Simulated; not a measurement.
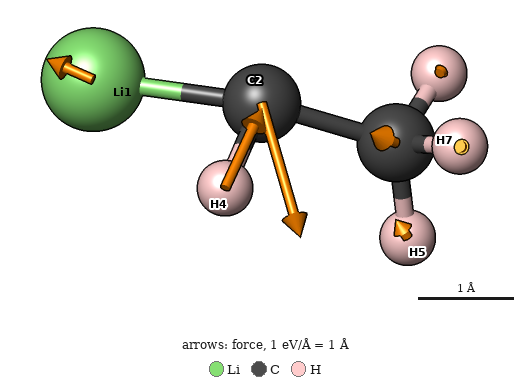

Starting geometry of C2H4Li (charge −1) with the computed forces as orange arrows. A ball-and-stick model, seen from a free direction.

The run was meant to prepare an end point of a later path (inversion) calculation, from a guessed geometry; whether the relaxed structure still is that end point isn't judged here.

The calculation used RKS PBE0-D4/6-31G*. Settings: no spin polarisation; force threshold 0.015 eV/Å; at most 40 steps.

### What follows when this structure is relaxed?

It isn't relaxed: the largest force vector, on a C atom, is 1.56 eV/Å. The final displacements have little in common with the starting forces (cosine between the two patterns 0.22). Over 5 accepted moves (6 points after the start) the energy falls by 3.50 kcal/mol. Largest force component: 1.3 eV/Å at the start, 0.0068 eV/Å at the end. The line search rejected the trial step at point 3 of the run, counted from 0. The atom that moves furthest after the best rigid fit is the Li atom (0.35 Å). Largest moves by element: Li 0.35 Å, C 0.24 Å, H 0.24 Å. Among the contacts that change: C–Li 1.859 → 1.962 Å, C–H 1.180 → 1.114 Å, C–C 1.527 → 1.511 Å, C–H 1.115 → 1.111 Å. Bond angles that change, for instance: Li–C–H 86.6° → 111.2°, Li–C–C 148.3° → 133.8°, C–C–H 104.0° → 106.6°. Cost: 12 s on 1 thread of Arm Neoverse V2, with other jobs on the host, peak memory 0.11 GiB.

Limits of the set-up: the basis has no diffuse functions, which an anion needs.
